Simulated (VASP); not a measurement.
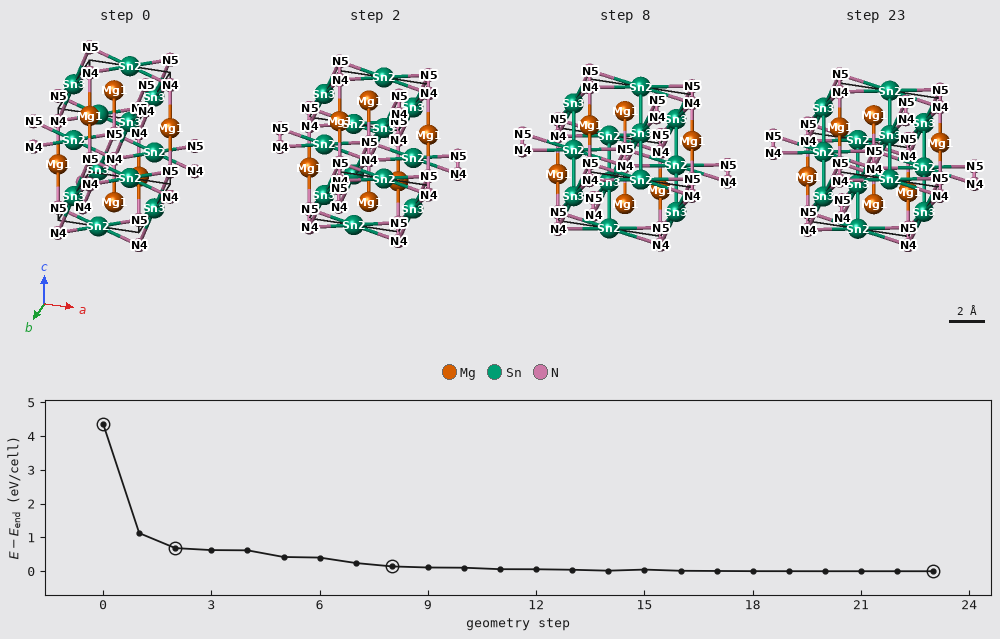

Frames of a relaxation of a crystal of MgSn₂N₂ (a generated structure, set up in Immm), marked on the history of the run. A ball-and-stick model of the conventional cell (2 times the calculation's cell), seen from a free direction. Lengths and directions refer to the drawn axes.

The run lets cell and atoms move.

The calculation used Kohn-Sham DFT of a periodic cell, PBE, VASP PAW PBE potentials, recommended (VASP 6.6.1).

Input
```
PREC = Normal
ENCUT = 520
EDIFF = 1E-4
ISMEAR = 0
SIGMA = 0.15
LREAL = False
LASPH = True
NELM = 60
ALGO = Fast
ISIF = 3
LWAVE = False
LCHARG = False
GGA = PE
IBRION = 2
NSW = 24
EDIFFG = -0.08
```

Command:
```bash
cat potpaw_PBE.64/Mg/POTCAR potpaw_PBE.64/Sn_d/POTCAR potpaw_PBE.64/N/POTCAR > POTCAR
mpirun -np 1 vasp_std > vasp.out
```

Q: Describe the path.

A: The relaxation stopped without meeting its thresholds, so the last structure isn't shown to be converged. The largest moves relative to the cell, 0.083 Å, are those of N4 and N5. N4 goes along +c. Mg and Sn stay in place. Cell: a 4.873 → 6.074 Å (+24.7 %), b 6.026 → 6.127 Å (+1.7 %), c 7.363 → 5.846 Å (−20.6 %). Volume +0.6 %. Some distances before and after: Sn2–Sn3 3.682 → 2.923 Å, Mg1–Sn3 2.436 → 3.037 Å, Sn2–N4 2.575 → 3.092 Å, N4–N5 1.667 → 1.158 Å. New bonds form: N4–N5 (1.67 → 1.16 Å), Sn2–Sn3 (3.68 → 2.92 Å). The space group stays Immm (No. 71). The energy falls by 4.367 eV per cell of the calculation in 23 geometry steps. Largest force component: 4.6 eV/Å at the start, 0.077 eV/Å at the end. Pressure: −2.26 GPa at the start and 0.19 GPa at the end. It ran on 1 thread of AMD EPYC 7R13 Processor (Zen 3) (shared host). From step 0 to 2: N atoms move most (0.15 Å), volume −4.4 %, energy −3.682 eV per cell of the calculation. From step 2 to 8: volume +11.2 %, energy −0.542 eV per cell of the calculation. From step 8 to 23: N atoms move most (0.05 Å), volume −5.4 %, energy −0.143 eV per cell of the calculation.

Limits of the set-up: layers or molecules are held without a dispersion correction, so their spacing is unreliable.

Time and hardware: the PBE cell relaxation behind this (5 atoms in its input) lasted 6.4 min of wall time on one MPI rank of AMD EPYC 7R13 (Zen 3). The machine was shared with other jobs, which can slow a run.
